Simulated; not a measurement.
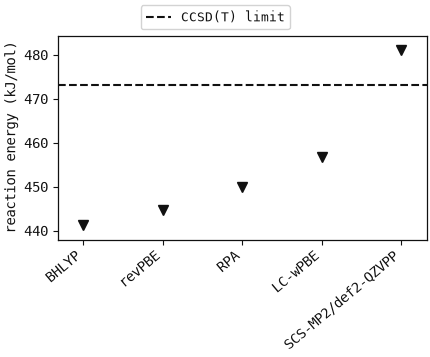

Electronic reaction energy of CH₆GaN ([CH3][GaH][NH2]) → CH₂ ([CH2]) [triplet] + GaNH₄ ([NH2][GaH2]) (SMILES in brackets) at several levels (functionals in def2-TZVPP unless a basis is named), isolated molecules at PBE0-D4 triple-zeta geometries, minima by their frequencies, no zero-point or thermal terms. The line is frozen-core CCSD(T) at the basis limit (MP2 extrapolated from triple and quadruple zeta, plus CCSD(T) less MP2 in a smaller set). RPA holds a correlation term that converges slowly with the basis, so part of the distance to the limit is basis error. The distance of SCS-MP2/def2-QZVPP to the limit includes basis error. The limit lies 14.0 kJ/mol from CCSD(T)/def2-TZVPP, so the line itself is uncertain by a part of that.

**Which level comes closest to the line (CCSD(T) limit), and which misses most?**

Closest SCS-MP2/def2-QZVPP (481.2 kJ/mol), against 473.0 kJ/mol; farthest BHLYP (441.2 kJ/mol).

**What range do the values span, the line included?**

From 441.2 kJ/mol (BHLYP) to 481.2 kJ/mol (SCS-MP2/def2-QZVPP).

Caveats: no scalar relativity up to krypton; outer-core shells are correlated without core-valence functions, which makes the correlated values less sure; other spin states of the triplet species weren't compared here.
